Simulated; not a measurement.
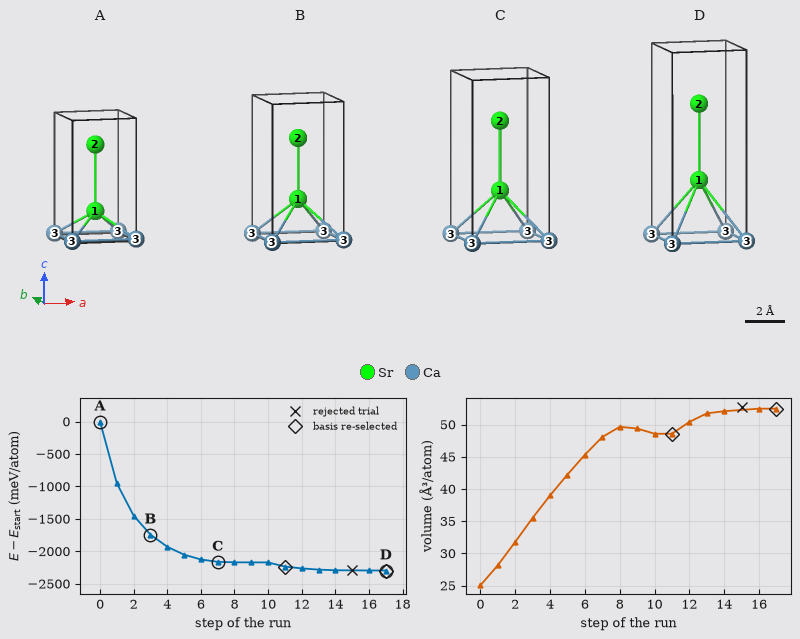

Frames of a relaxation of solid Sr$_{2}$Ca (a generated structure, set up in P4mm) (coarse preliminary run), marked on the history of the run. A ball-and-stick model of the cell of the calculation, seen slightly off an axis.

Computed with DFT PBE, scalar-relativistic, plane waves, PAW. Set-up: plane-wave cutoff 420 eV; k-point mesh 6 × 6 × 4; occupations gaussian; smearing width 0.1 eV; no spin polarisation; cell and atoms relaxed; force threshold 0.04 eV/Å; at most 70 steps.

Q: Describe the path.

A: The atom that moves furthest relative to the cell is Sr1 (0.79 Å along +c). Largest moves by element: Sr 0.79 Å, Ca 0.18 Å. The volume changes by +109.6 %, with a = b 3.423 → 3.978 Å (+16.2 %), c 6.410 → 9.947 Å (+55.2 %). Some distances before and after: Sr1–Sr2 2.937 → 5.963 Å, Sr1–Ca3 2.751 → 4.109 Å, Sr2–Ca3 2.918 → 4.089 Å, Sr1–Sr1 3.423 → 3.978 Å. Near contacts open: Sr1–Sr2 (2.94 → 5.96 Å). The space group, which depends on the tolerance, stays P4mm (No. 99). After 14 accepted moves (17 points after the start) the energy has fallen by 2295 meV per atom. The largest force component goes from 4.5 to 0.031 eV/Å. Pressure: 31.90 GPa at the start and 0.04 GPa at the end. The line search rejected the trial step at point 15 of the run, counted from 0. The SCF was repeated twice at an unchanged geometry on a basis and grid sized afresh for the cell, which shifted the energy by 63.6 meV per atom at most. Energy changes below include the shifts from bases selected anew. From step 0 to 3: Sr1 moves most (0.41 Å), volume +41.9 %, energy −1742 meV per atom. From step 3 to 7: Sr1 moves most (0.08 Å), volume +35.4 %, energy −420 meV per atom. From step 7 to 17: Sr1 moves most (0.14 Å), volume +9.2 %, energy −134 meV per atom.

```
step  E − E(0), meV/atom  largest force component, eV/Å  pressure, GPa  volume, Å³/atom                      note
   0                0.00                         4.5139          31.90           25.032                          
   1             -951.80                         2.2896          21.13           28.147                          
   2            -1449.98                         0.9511          13.83           31.775                          
   3            -1741.78                         0.4889           9.38           35.511                          
   4            -1929.70                         0.2005           6.45           38.990                          
   5            -2051.05                         0.0309           4.14           42.237                          
   6            -2125.14                         0.0082           2.28           45.307                          
   7            -2161.55                         0.0043           0.78           48.065                          
   8            -2169.27                         0.0126          -0.17           49.648                          
   9            -2169.92                         0.0098          -0.13           49.391                          
  10            -2170.80                         0.0039          -0.01           48.575                          
  11            -2234.43                         0.0085           1.50           48.575  same geometry, new basis
  12            -2262.79                         0.0115           0.87           50.411                          
  13            -2281.63                         0.0134           0.39           51.739                          
  14            -2291.46                         0.1200           0.28           52.076                          
  15            -2286.71                         0.2775          -0.27           52.777                  rejected
  16            -2295.06                         0.0305           0.04           52.469                          
  17            -2295.21                         0.0306           0.04           52.469  same geometry, new basis
```

Cost: the PBE cell relaxation behind this (3 atoms in its input) took 1.9 min of wall time on one thread of Arm Neoverse V1, with a peak memory of 0.39 GiB. The command was `dft run input.yaml --threads 1 --pin off --max-ram 2560MiB --backend cpu --events-out ev --progress --plain --runs-dir out`. The host was shared, so the time is rough. The program was a development build.
